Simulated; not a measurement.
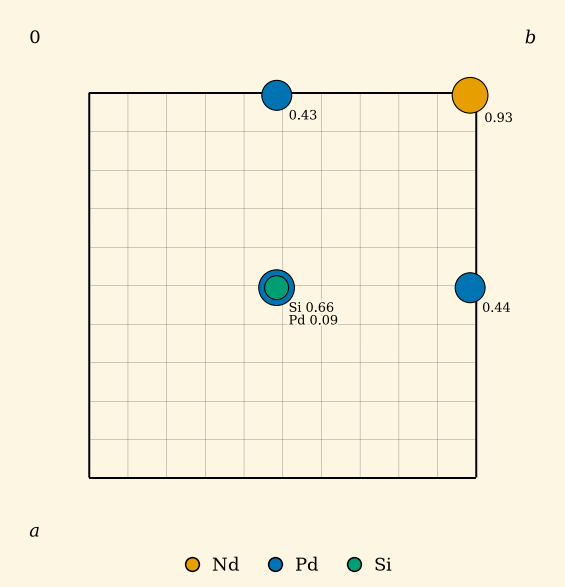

Plan of a unit cell projected along c (a down the page, b across); the numbers are heights as fractions of c, and atoms on the cell's edges are repeated. The grid marks tenths of a and b. Source: the end point of a relaxation with DFT, PAW plane waves, pbe+U; the starting structure was generated, so it need not be a known form of this composition. Geometry calculated from the standardised cell; symmetry tolerance 0.002 Å.

a = 4.147 Å, b = 4.170 Å, c = 5.397 Å, α = 89.99°, β = 89.94°, γ = 90.00°.

### What does the cell contain?

1 Nd, 3 Pd, 1 Si: NdSiPd3, Z = 1.

### Give the fractional coordinates of all atoms, to two places.

```tsv
atom	x	y	z
Nd	0.01	0.98	0.93
Pd	0.01	0.48	0.43
Pd	0.51	0.98	0.44
Pd	0.51	0.48	0.09
Si	0.51	0.48	0.66
```

Cost: the run behind this (5 atoms in its input) took 42 min on 2 threads (processor not recorded). The program was a development build.
